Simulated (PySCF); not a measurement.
# LiBr (SMILES [Li][Br]): wB97X-V/STO-3G

Aim: the vertical ionisation energy of LiBr at wB97X-V/STO-3G, from 2 runs. The job is set up through a Python script.

The calculation is run with PySCF 2.14.0.

8 further runs of the same task are left out: 8 set aside as unsound or not needed.

## (1) The system as given

LiBr: 2 atoms, total charge 0, spin state singlet. As SMILES, `[Li][Br]`. The shape is that of a PBE0-D4/def2-TZVP optimisation.

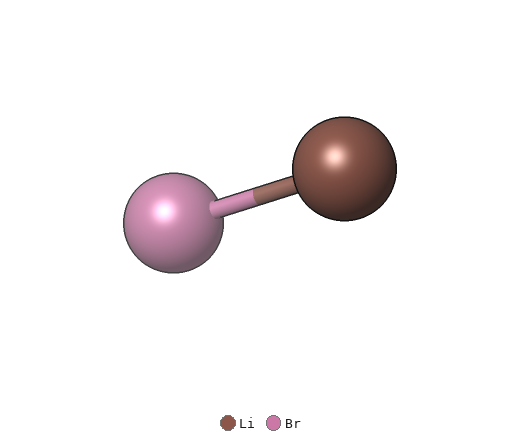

Viewed from a chosen angle; lithium brown, bromine pink.

## (2) A single-point energy at wB97X-V/STO-3G

calc.py reads:

```python
from pyscf import gto, dft

system = gto.Mole()
system.atom = [
    ('Li', (-0.910300, 0.277700, -0.476100)),
    ('Br', (0.939700, -0.337900, 0.480100)),
]
system.max_memory = 1860
system.verbose = 3
system.basis = 'sto-3g'
system.build()

mf = dft.RKS(system, xc='wb97x-v')
mf.nlcgrids.level = 1
mf.conv_tol = 1e-10
mf.grids.level = 5
mf.kernel()
if not mf.converged:
    mf = mf.newton().run(mf.mo_coeff, mf.mo_occ)

energy = mf.e_tot
print('Final energy', energy)
```

Run with:

```
$ OMP_NUM_THREADS=1 python calc.py
```

The log of the run:

```text
converged SCF energy = -2553.31567642393
Final energy -2553.3156764239266
```

Wall time 8.1 s (1 thread of Arm Neoverse V1, shared host); peak memory 0.19 GiB.

## (3) The doublet cation, same level

input.py reads:

```python
from pyscf import gto, dft

molecule = gto.M(
    atom='Li -0.910300 0.277700 -0.476100; Br 0.939700 -0.337900 0.480100',
    charge=1,
    verbose=3,
    basis='sto-3g',
    spin=1,
    max_memory=1860,
)

mf = dft.UKS(molecule, xc='wb97x-v')
mf.grids.level = 5
mf.nlcgrids.level = 1
mf.conv_tol = 1e-10
mf.kernel()
if not mf.converged:
    mf = mf.newton().run(mf.mo_coeff, mf.mo_occ)

e_tot = mf.e_tot
print('E(%s) = %.9f' % ('WB97X-V', e_tot))
```

Run with:

```
$ OMP_NUM_THREADS=1 python input.py
```

The log of the run:

```text
WARN: HOMO -0.606637561252689 >= LUMO -0.606637561252692

converged SCF energy = -2553.03036623515  <S^2> = 0.75045241  2S+1 = 2.0004524
E(WB97X-V) = -2553.030366235
```

Run time: 8.4 s. Hardware: 1 thread of Arm Neoverse V1, shared host; peak memory 0.19 GiB.

## (4) Outcome

Level: wB97X-V/STO-3G.

| quantity | value |
| --- | --- |
| singlet LiBr: total energy | -2553.31568 Eh |
| singlet LiBr: dipole moment | 4.24 D |
| singlet LiBr: HOMO energy | -7.18 eV |
| singlet LiBr: LUMO energy | 1.42 eV |
| singlet LiBr: HOMO–LUMO gap | 8.60 eV |
| doublet cation: total energy | -2553.03037 Eh |
| doublet cation: HOMO energy (highest over α and β) | -16.02 eV |
| doublet cation: LUMO energy (lowest over α and β) | -8.51 eV |
| doublet cation: ⟨S²⟩ | 0.750 |
| vertical ionisation energy (to the doublet cation) | 7.764 eV |

Removing an electron at fixed nuclei costs 7.76 eV (179 kcal/mol). The negative HOMO energy of the first species, 7.18 eV, lies 0.59 eV below that difference. In a minimal basis such a difference can be off by several eV, whatever the method.
